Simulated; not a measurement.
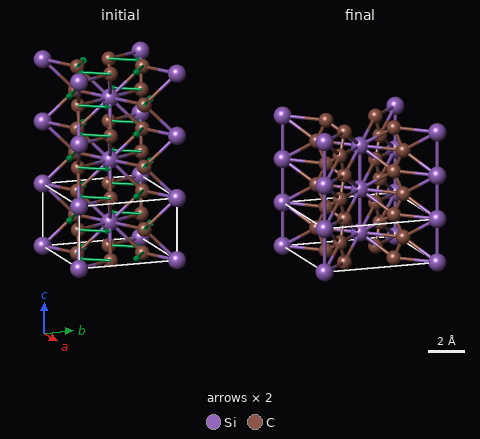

The structure of solid SiC$_{4}$ (a generated structure, set up in I4/m) (coarse preliminary run) before (left) and after (right) a relaxation, at one scale. The green arrows give the displacements (the part carried along by the change of the cell is left out), 2 times their true length.

The picture is a ball-and-stick view of the conventional cell (2 times the calculation's cell), repeated 1 × 1 × 3 with one cell outlined, seen slightly off an axis. Lengths and directions refer to the drawn axes.

All numbers below come from DFT PBE, scalar-relativistic, plane waves, PAW. (plane-wave cutoff 420 eV; k-point mesh 6 × 6 × 6; occupations gaussian; smearing width 0.1 eV; no spin polarisation; cell and atoms relaxed; force threshold 0.04 eV/Å; at most 70 steps)

### Describe what moved and what it gained.

The largest moves relative to the cell, 0.94 Å, are those of C atoms. Si stays in place. The volume changes by −7.5 %, with a = b 5.829 → 6.711 Å (+15.1 %), c 3.572 → 2.492 Å (−30.2 %). Among the contacts that change: C–C 2.543 → 1.375 Å, Si–Si 3.572 → 2.492 Å, C–Si 2.550 → 2.426 Å, C–Si 2.611 → 2.664 Å. New near contacts form, among them: C–C (2.54 → 1.38 Å). The space group (tolerance 0.01 Å) goes from I4/m (No. 87) to I4/mmm (No. 139). Over 16 accepted moves (19 points after the start) the energy falls by 2670 meV per atom. Largest force component: 0.55 eV/Å at the start, 0.0043 eV/Å at the end. Pressure: −26.95 GPa at the start and 0.11 GPa at the end. The line search rejected the trial step at point 16 of the run, counted from 0. At 2 points the geometry stayed and the basis and grid were re-selected for the new cell (energy shift of 15.3 meV per atom at most each time). Cost: 58 s on 1 thread of Arm Neoverse V1, on a shared host, peak memory 0.33 GiB.

Limits of the set-up: without a dispersion correction the spacing of layers or molecules that only dispersion holds together is unreliable.
